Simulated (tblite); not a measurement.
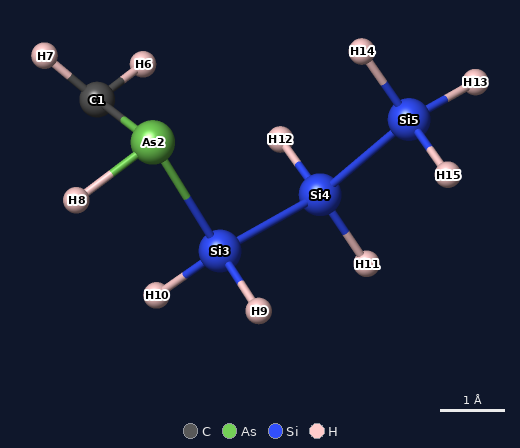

Starting structure of CH10AsSi3 (multiplicity 2). Style: ball-and-stick. Shown face on.

These are results of GFN2-xTB geometry optimisation, gas phase in tblite, not measurements.

```xyz
15

C    -2.5826    0.6224   -0.3042
As   -1.7002   -0.0309    1.3098
Si   -0.3245   -1.4656    0.0993
Si    1.1624   -0.2511   -1.0496
Si    2.2887    1.0316    0.3955
H    -1.9242    1.3276   -0.8397
H    -3.5246    1.1553   -0.0239
H    -2.7659   -1.1416    1.5493
H     0.3727   -2.3747    1.0147
H    -1.1562   -2.2430   -0.8398
H     2.0913   -1.1602   -1.7391
H     0.4630    0.5862   -2.0179
H     3.2728    1.8362   -0.3388
H     1.3507    1.9230    1.0777
H     2.9720    0.1928    1.3754
```

**What does the optimiser find from here?**

The atom that moves furthest after the best rigid fit is H6 (0.74 Å). Largest moves by element: H 0.74 Å, C 0.58 Å, Si 0.31 Å, As 0.20 Å. Some distances before and after: Si3–Si4 2.237 → 2.331 Å, C1–As2 1.952 → 1.860 Å, Si4–Si5 2.237 → 2.322 Å, As2–H8 1.558 → 1.503 Å. Bond angles that change, for instance: As2–C1–H7 109.5° → 121.0°, As2–C1–H6 110.2° → 118.3°, H11–Si4–H12 110.3° → 103.1°. Among other motions, groups turn about Si3–Si4 by about 20°, Si4–Si5 by about 20°. After 121 geometry steps the energy has fallen by 45.5 kJ/mol.

History of the run:

| step | E − E(0), kJ/mol |
| --- | --- |
| 0 | 0.00 |
| 1 | -12.40 |
| 2 | -22.39 |
| 3 | -24.62 |
| 4 | -31.58 |
| 5 | -34.22 |
| 6 | -36.03 |
| 7 | -37.42 |
| 8 | -38.49 |
| 9 | -39.35 |
| 10 | -40.27 |
| 16 | -42.21 |
| 22 | -42.80 |
| 28 | -43.30 |
| 33 | -43.52 |
| 39 | -43.76 |
| 45 | -43.87 |
| 51 | -44.06 |
| 57 | -44.14 |
| 63 | -44.24 |
| 68 | -44.30 |
| 74 | -44.42 |
| 80 | -44.65 |
| 86 | -44.85 |
| 92 | -45.05 |
| 98 | -45.14 |
| 103 | -45.21 |
| 109 | -45.40 |
| 115 | -45.50 |
| 121 | -45.54 |

The structure at the end:

```xyz
15

C    -2.2832    0.9595    0.0577
As   -1.6188   -0.2076    1.3450
Si   -0.4463   -1.6986   -0.0681
Si    1.2859   -0.4891   -1.0524
Si    2.1128    1.2072    0.3014
H    -1.6355    1.7501   -0.3025
H    -3.3331    1.2111    0.0226
H    -2.8521   -1.0597    1.4514
H     0.0441   -2.7818    0.8046
H    -1.3424   -2.3823   -1.0176
H     2.3624   -1.4036   -1.4650
H     0.8182    0.0742   -2.3307
H     2.8243    2.2612   -0.4260
H     1.0157    1.8615    1.0320
H     3.0434    0.7059    1.3163
```

After the run, drawn alike:

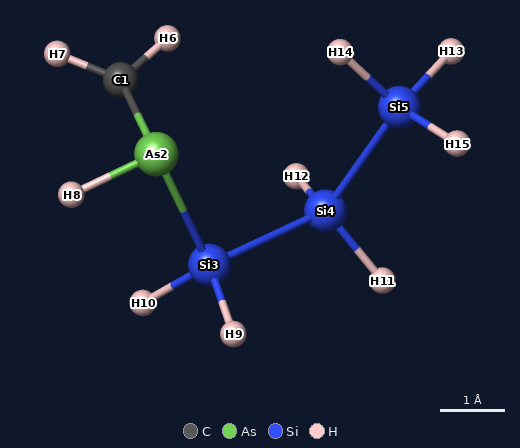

The GFN2-xTB geometry optimisation behind this (15 atoms in its input) took 0.99 s on one thread of Arm Neoverse V1, with a peak memory of 0.18 GiB. The host was shared with other jobs.
